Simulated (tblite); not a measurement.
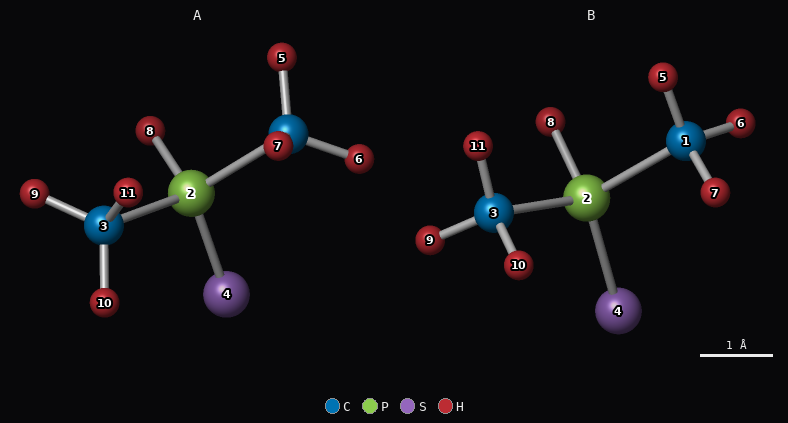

Two geometries of C2H7PS, drawn at one scale. One is the start of a relaxation, the other its converged end. The picture is a ball-and-stick view, seen from a free direction.

All numbers below come from GFN2-xTB geometry optimisation, gas phase (tblite). 

Q: Which of the two is the end point?

A: Structure B is the relaxed one. The largest move after the best rigid fit is that of H11, 1.02 Å. By element the largest moves are H 1.02 Å, S 0.28 Å, C 0.19 Å, P 0.07 Å. Among the contacts that change: P2–S4 1.717 → 1.931 Å, C3–H11 1.128 → 1.087 Å, C1–P2 1.815 → 1.831 Å, P2–H8 1.387 → 1.401 Å. Bond angles that change, for instance: C3–P2–H8 109.8° → 101.4°, C1–P2–H8 109.4° → 101.4°, H9–C3–H10 116.2° → 108.5°. Groups turn about P2–C3 by about 55°, C1–P2 by about 45°. The energy falls by 37.8 kcal/mol in 91 geometry steps.
